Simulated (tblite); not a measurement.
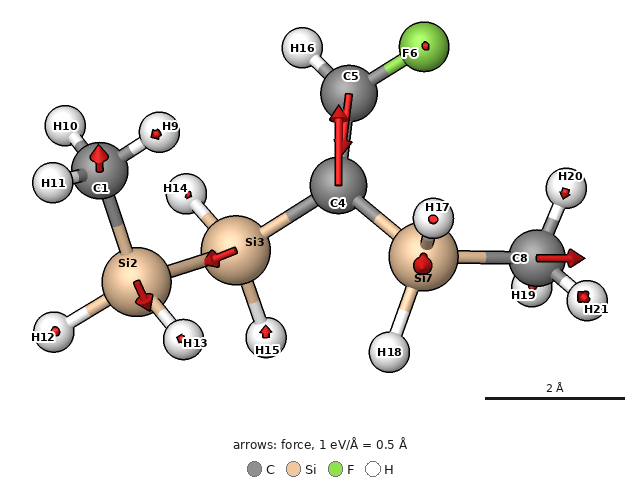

Starting geometry of C4H13FSi3 with the computed forces as red arrows. A ball-and-stick model, seen at a tilt.

Computed with GFN2-xTB geometry optimisation, gas phase in tblite. 

What follows when this structure is relaxed?

It isn't relaxed: the largest force vector, on C4, is 2.48 eV/Å. The final displacements have little in common with the starting forces (cosine between the two patterns 0.02). The atom that moves furthest after the best rigid fit is H18 (1.44 Å). By element the largest moves are H 1.44 Å, F 0.65 Å, Si 0.63 Å, C 0.62 Å. Near-neighbour distances that change, for instance: C4–Si7 1.843 → 1.896 Å, Si3–C4 1.848 → 1.891 Å, C1–Si2 1.859 → 1.902 Å, C4–C5 1.356 → 1.321 Å. Among the angles between lasting bonds that change: Si3–C4–Si7 114.1° → 120.6°, Si2–Si3–H14 109.3° → 114.0°, H12–Si2–H13 109.1° → 105.4°. Among other motions, groups turn about C4–Si7 by about 40°, Si2–Si3 by about 35°. Over 193 geometry steps the energy falls by 24.6 kJ/mol. The run took 2 s on 1 thread of Arm Neoverse V1, on a shared host.
